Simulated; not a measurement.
# Layer-resolved density of states of Ga₂STe bilayer, like faces together

The density of states of Ga₂STe bilayer, like faces together, projected onto the atoms of each layer (PBEsol-D3(BJ), 12 × 12 k-points in the plane). Symbols along the top name the layers, the dashed line is the valence edge. The brightest or darkest 1 % of values share one colour.

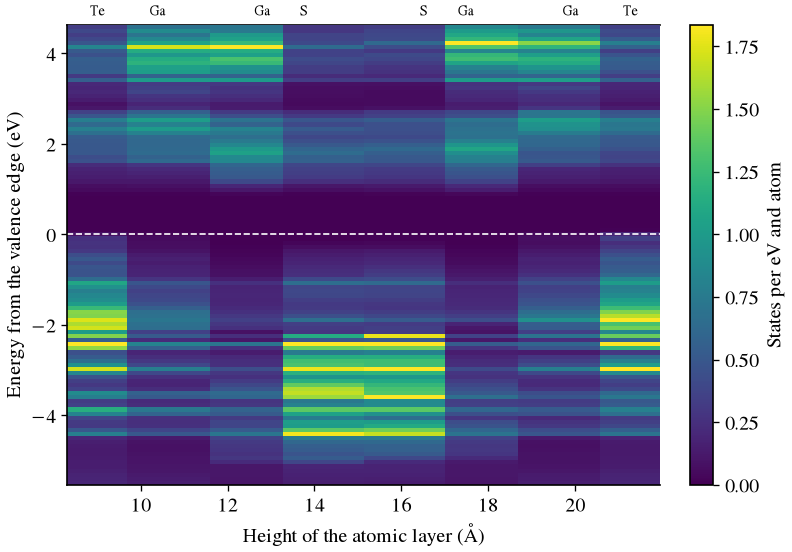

On this mesh of k-points the gap is 0.81 eV, and no layer has states in it. In the top 1 eV of the valence band the Te layer at 21.3 Å has the most states per atom (0.45 per eV), in the lowest 1 eV of the conduction band the Ga layer at 12.8 Å (0.47). Only some of the empty bands were computed, so the map stops below the last of them and may lack states near its top. Spin–orbit coupling is left out. Whether such a sheet can be made isn't tested here.

Cost of the run (SCF, bands and DOS, PBEsol-D3(BJ), Ga2TeS, 8 atoms, k-mesh 12×12×1, cutoff 420 eV): 57 s of wall time on 4 threads of Intel Xeon Platinum 8259CL at 2.50GHz (Skylake/Cascade Lake), shared host.
